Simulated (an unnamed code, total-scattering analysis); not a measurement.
**From S(Q) to neighbour shells**

The sample: aqueous MgCl2 (30 H2O, 2 Mg2+ and 4 Cl-; O 31.2, H 62.5, Mg 2.1, Cl 4.2 atom %) at 380 K, fixed volume (mean pressure 0.6 GPa), ρ₀ = 0.0965 Å⁻³. The data come from ab initio molecular dynamics with the unnamed code (revPBE-D3(BJ), plane waves, PAW default files, Langevin thermostat, no spin, fixed volume, H with the mass of D). The average runs over 0.65 ps of 96 atoms, so shells between rare elements are rough. Mean temperature 372 K, largest m.s.d. 1.40 Å², energy drift +0 meV an atom (last third less first, no steady trend), Langevin friction 10 ps⁻¹; the first quarter of the run is discarded. Preparation: last frame of a classical run of this cell, a melt at this density, then 0.4 ps at 380 K with a cheaper basis and a friction of 10 ps⁻¹ (mean temperature of the first stage 359 K), too short to forget the start in full. So short a stretch relaxes bonds and nearest shells but still remembers its start. It is a liquid as far as so short a run tells.

S(Q) is the Faber–Ziman total, Σ ci cj fi fj (Sij − 1)/⟨f⟩² + 1. Below 4 Å⁻¹ the partials are summed on the cell's own reciprocal vectors (from 0.63 Å⁻¹) and folded with a Gaussian of σ = 0.14 Å⁻¹; above it they are transforms of g(r) out to 6.8 Å, tapered over the last 40 %. The fold lowers sharp peaks, and with so few vectors their positions are good to about 0.1 Å⁻¹. X-rays take neutral-atom form factors, neutrons coherent lengths (O 5.8037, H 6.6681, Mg 5.375, Cl 9.5792 fm). Hydrogen is taken as deuterium. G(r) = 4πrρ₀[g(r) − 1] carries the resolution of a Lorch-windowed transform up to 20 Å⁻¹. The patterns are simulated, not measured. The cell is small: beyond half the box only the part of each shell inside it is counted, and low-Q values rest on few vectors.

```
Q (Å⁻¹)  X-ray  neutron
    0.6  -0.84     0.13
    0.9  -0.54     0.20
    1.2  -0.32     0.36
    1.5  -0.29     0.52
    1.8   0.57     1.35
    2.1   1.56     1.78
    2.4   1.73     1.73
    2.7   1.37     1.05
    3.0   1.21     0.89
    3.3   0.84     0.77
    3.6   0.70     0.83
    3.9   0.79     0.90
    4.2   1.12     0.89
    4.5   1.29     0.84
    4.8   1.11     0.79
    5.1   0.79     0.78
    5.4   0.66     0.82
    5.7   0.77     0.89
    6.0   1.01     0.95
    6.3   1.19     1.00
    6.6   1.18     1.03
    6.9   1.06     1.05
    7.2   0.99     1.06
    7.5   0.97     1.08
    7.8   0.96     1.10
    8.1   0.95     1.13
    8.4   0.98     1.16
    8.7   1.02     1.15
    9.0   1.04     1.11
    9.3   1.01     1.07
    9.6   0.97     1.03
    9.9   0.98     0.98
   10.2   1.05     0.93
   10.5   1.08     0.89
   10.8   1.02     0.87
   11.1   0.93     0.86
   11.4   0.91     0.87
   11.7   0.96     0.90
   12.0   1.01     0.95
```

G(r):

```
r (Å)  X-ray  neutron
  0.6  -0.38    -0.78
  0.7  -0.34    -0.94
  0.8  -0.28     0.18
  0.9  -0.23     2.24
  1.0  -0.29     2.95
  1.1  -0.50     1.35
  1.2  -0.79    -0.85
  1.3  -1.08    -1.62
  1.4  -1.36    -1.02
  1.5  -1.60    -0.37
  1.6  -1.76    -0.35
  1.7  -1.90    -0.81
  1.8  -1.88    -1.32
  1.9  -1.43    -1.43
  2.0  -0.66    -1.11
  2.1  -0.22    -0.80
  2.2  -0.59    -0.72
  2.3  -1.30    -0.79
  2.4  -1.61    -0.88
  2.5  -1.32    -0.90
  2.6  -0.81    -0.78
  2.7  -0.48    -0.58
  2.8  -0.09    -0.34
  2.9   0.85    -0.03
  3.0   2.22     0.36
  3.1   3.05     0.73
  3.2   2.71     0.96
  3.3   1.74     1.03
  3.4   0.85     0.98
  3.5   0.27     0.90
  3.6  -0.10     0.84
  3.7  -0.34     0.79
  3.8  -0.51     0.70
  3.9  -0.67     0.53
  4.0  -0.66     0.31
  4.1  -0.33     0.12
  4.2   0.23    -0.01
  4.3   0.65    -0.11
  4.4   0.60    -0.19
  4.5   0.14    -0.24
  4.6  -0.35    -0.26
  4.7  -0.49    -0.28
  4.8  -0.32    -0.31
  4.9  -0.18    -0.38
  5.0  -0.23    -0.42
  5.1  -0.31    -0.37
  5.2  -0.30    -0.25
  5.3  -0.31    -0.15
  5.4  -0.30    -0.10
  5.5  -0.19    -0.05
  5.6  -0.02     0.01
  5.7   0.08     0.05
  5.8   0.22     0.14
  5.9   0.59     0.28
  6.0   1.13     0.43
```

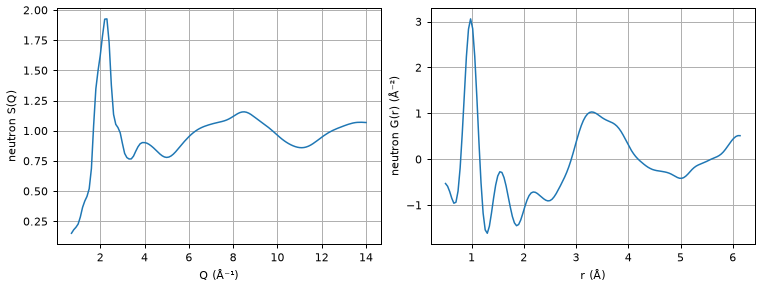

**Question.** Which pairs make the maxima of G(r) below 4.5 Å, and what can the data say of the number of neighbours?

Each pair enters with the weight ci cj fi fj (2 − δij)/⟨f⟩², taking f = Z for X-rays at Q = 0: H–H 0.02 / 0.41; O–O 0.37 / 0.08; O–H 0.19 / 0.36; O–Cl 0.21 / 0.03; H–Cl 0.05 / 0.08; O–Mg 0.07 / 0.01; Cl–Cl 0.03 / 0.00; H–Mg 0.02 / 0.02 (X-ray / neutron).

| radiation | maximum (Å) | G (Å⁻²) | pairs that make it (share of the curvature of G, each pair at the same resolution) |
| --- | --- | --- | --- |
| X-ray | 2.10 | -0.22 | O–Mg 98 % |
| X-ray | 3.12 | 3.08 | O–Cl 87 %, O–O 11 % |
| X-ray | 4.34 | 0.70 | O–Mg 33 %, O–Cl 31 %, Cl–Cl 25 % |
| neutron | 0.98 | 3.06 | O–H 100 % |
| neutron | 1.55 | -0.27 | H–H 99 % |
| neutron | 3.30 | 1.03 | O–H 75 %, H–H 22 % |

The first neutron peak is mostly one pair, so its area estimates the neighbours: ∫ r [G + 4πρ₀r] dr from 0.53 to 1.26 Å is 1.16, and times c(H)/weight = 0.625/0.359 gives 2.0 H around each O; the count from the coordinates is 2.00.

From the coordinates:

| pair | first peak (Å) | g there | first minimum (Å) | g there | neighbours | kind |
| --- | --- | --- | --- | --- | --- | --- |
| O–H | 0.98 | 29.1 | 1.26 | 0.00 | 2.0 H per O, 1.0 O per H | within molecules |
| H–H | 1.55 | 3.3 | 1.84 | 0.11 | 1.0 | within molecules |
| O–Mg | 2.10 | 13.2 | 2.68 | 0.00 | 0.3 Mg per O, 5.0 O per Mg | between molecules |
| H–Cl | 2.16 | 2.7 | 2.66 | 0.53 | 0.3 Cl per H, 4.2 H per Cl | between molecules |
| Mg–Cl | 2.53 | 8.6 | 3.24 | 0.00 | 1.0 Cl per Mg, 0.5 Mg per Cl | between molecules |
| O–O | 2.98 | 2.1 | 3.90 | 0.94 | 7.1 | between molecules |
| O–Cl | 3.10 | 4.1 | 4.04 | 0.67 | 1.2 Cl per O, 8.8 O per Cl | between molecules |

Distances within molecules give the sharpest pair functions, and with hydrogen they rule the neutron S(Q) at high Q: O–H 0.98 Å and H–H 1.55 Å (first peaks only). Between molecules or ions, shells with a clear end include O–Mg at 2.10 Å (0.3 Mg per O, 5.0 O per Mg) and Mg–Cl at 2.53 Å (1.0 Cl per Mg, 0.5 Mg per Cl). Mg holds 5.0 O and 1.0 Cl in its first shell, 6.0 in all; contact pairs exchange slowly and may come from the start. On the last frame 90 % of the H on O, N or F point at an acceptor of another molecule or at an anion within hydrogen-bond range (2.35 Å to O, N, F; 2.85 Å to Cl, Br, I).

Wall times in the study that this comes from, which may hold more runs than are used here (unnamed code, revPBE-D3(BJ), MgH30Cl2O15, 96 atoms, k-mesh 1×1×1), all on 4 threads of Arm Neoverse V1, shared host:

| run | cutoff | wall time |
| --- | --- | --- |
| dynamics of 350 steps | 320 eV | 15 min |
| dynamics of 855 steps | 420 eV | 57 min |

[Logs are printed without paths, hosts, clocks, repeated set-up lines and the standing remarks that a program may print on its own settings, such as how far it seeks lower states.]
